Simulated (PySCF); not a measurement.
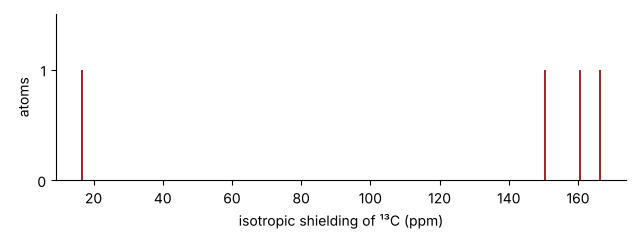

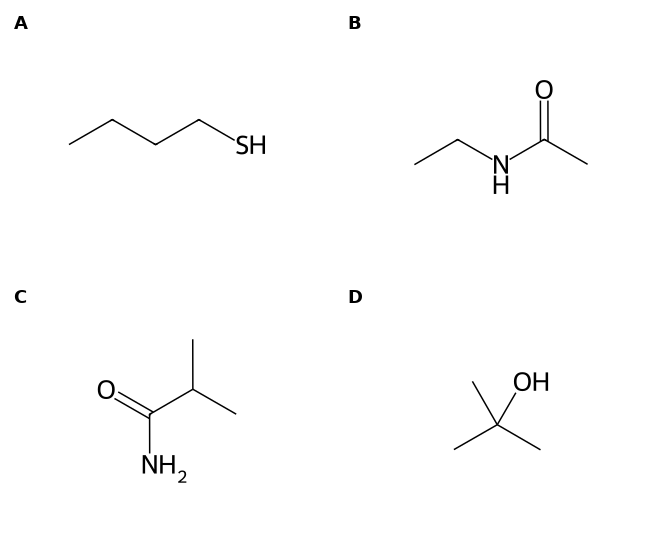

The sticks are computed shieldings of one of the molecules, for one fixed geometry (PBE0-D3(BJ)/def2-SVP) with near-equal lines merged to their mean. Low shielding means a high chemical shift. Method: GIAO PBE0/pcSseg-1 NMR shielding, non-relativistic, gas phase (PySCF 2.14.0).

**Match the spectrum to a structure.**

B, `CCNC(C)=O`. Its 4 C atoms give lines at 16.6, 150.3, 160.6, 166.4 ppm.

Time and hardware: 4 timed runs behind this (PBE0/pcSseg-1 NMR shielding; inputs of 15 atoms) needed 11 to 15 s of wall time each, on one thread of Intel Xeon at 2.3 GHz (where recorded). Some hosts were shared with other jobs.
